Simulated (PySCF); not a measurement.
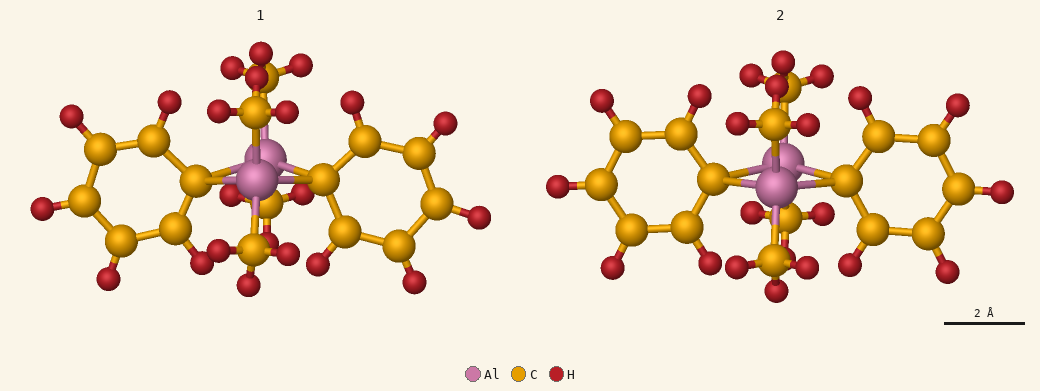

Two geometries of C₁₆H₂₂Al₂, drawn at one scale. One is the start of a relaxation, the other its converged end. A ball-and-stick model, seen at a tilt.

Level of theory: PBE0-D3(BJ)/def2-SVP geometry optimisation, gas phase (PySCF 2.14.0, density-fitted response routines). 

Q: Which geometry has the lower energy?

A: Structure 2 is the relaxed one. The start comes from GFN2-xTB. Its atoms were then displaced at random by about 0.03 Å. The atom that moves furthest after the best rigid fit is an H atom (0.66 Å). Largest moves by element: H 0.66 Å, C 0.43 Å, Al 0.20 Å. Some distances before and after: Al–C 2.085 → 1.966 Å, Al–C 2.037 → 2.147 Å, C–H 1.008 → 1.103 Å, C–C 1.329 → 1.414 Å. Among the angles between lasting bonds that change: Al–C–H 120.7° → 113.4°, C–C–H 126.6° → 120.0°, C–C–H 112.7° → 119.3°. Over 24 geometry steps the energy falls by 181.4 kJ/mol. The run took 23 min on 2 threads of Intel(R) Xeon(R) 6975P-C, with other jobs on the host.
